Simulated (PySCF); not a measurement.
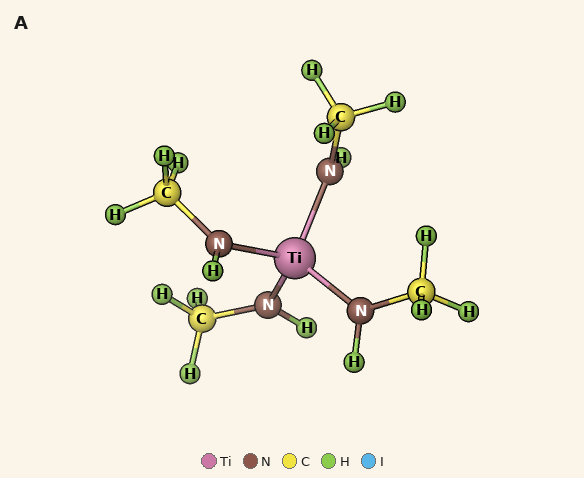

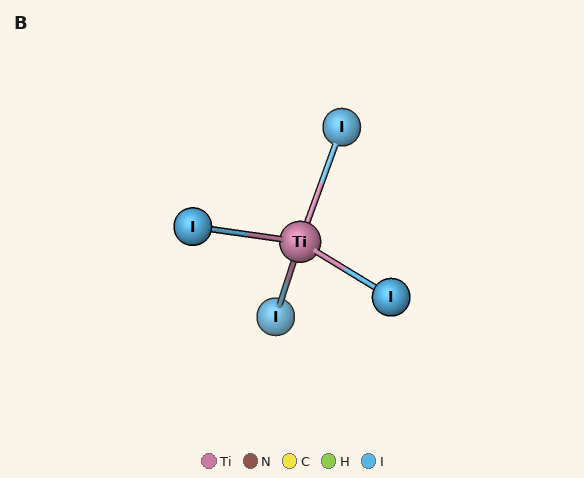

Two related species, optimised with PBE0-D3(BJ)/def2-SVP; properties computed with PySCF 2.14.0. Both: charge 0, singlet.

What are A and B?

Answer. A is Ti(NHMe)4, B is TiI4.

Compare them. With ωB97X-D/def2-SVPD: dipole moment (D), HOMO–LUMO gap (eV), HOMO energy (Kohn–Sham orbital) (eV), lowest vertical singlet excitation (eV), mean static polarisability (bohr³).

```json
{"quantity": "dipole moment (D)", "A": "0.36", "B": "0.02"}
{"quantity": "HOMO–LUMO gap (eV)", "A": "9.24", "B": "7.25"}
{"quantity": "HOMO energy (Kohn–Sham orbital) (eV)", "A": "−7.98", "B": "−9.39"}
{"quantity": "lowest vertical singlet excitation (eV)", "A": "4.22", "B": "2.84"}
{"quantity": "mean static polarisability (bohr³)", "A": "128.3", "B": "191.7"}
```

Each is one conformer, and no frequency run is at hand to confirm it as a minimum.

Wall times with 5 to 25 atoms in the input: TDDFT wB97X-D/def2-SVPD (2 runs), 4.8 to 5 min each; PBE0-D3(BJ)/def2-SVP geometry optimisation (2 runs), 3.2 to 19 min each. They ran on one thread of Arm Neoverse N1 or Arm Neoverse V1. This isn't a like-for-like benchmark. The hosts were shared, so the times are rough.
